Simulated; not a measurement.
# O on the Rh(111) surface

O atoms on one face of a Rh(111) slab of four planes, one for every four atoms of the outermost plane. The atoms were relaxed with PBE. Deeper planes are drawn paler.

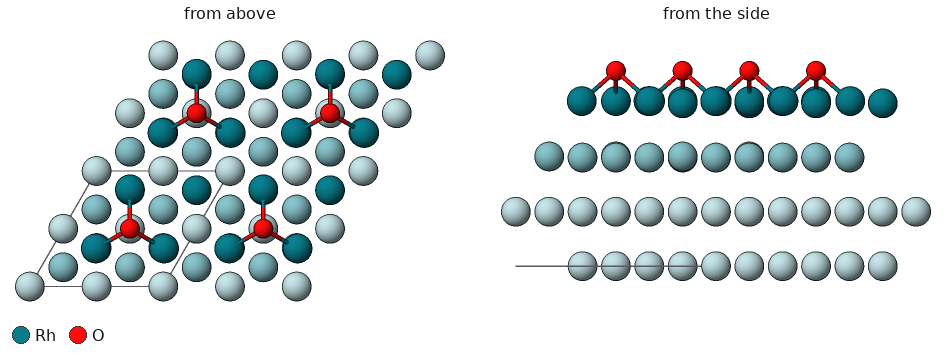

Each O sits in a hollow between three atoms, 1.24 Å above the outermost plane of Rh, with O–Rh distances of 2.00 Å. No atom of the second plane lies below it, which makes it the fcc hollow. Whether another site would be lower in energy isn't told by this run.

Measured cost: 70 s on 4 threads of Intel Xeon Platinum 8488C (Sapphire Rapids), shared host (relaxation of atoms and DOS, PBE, Rh16O, 17 atoms, k-mesh 6×6×1, cutoff 420 eV).
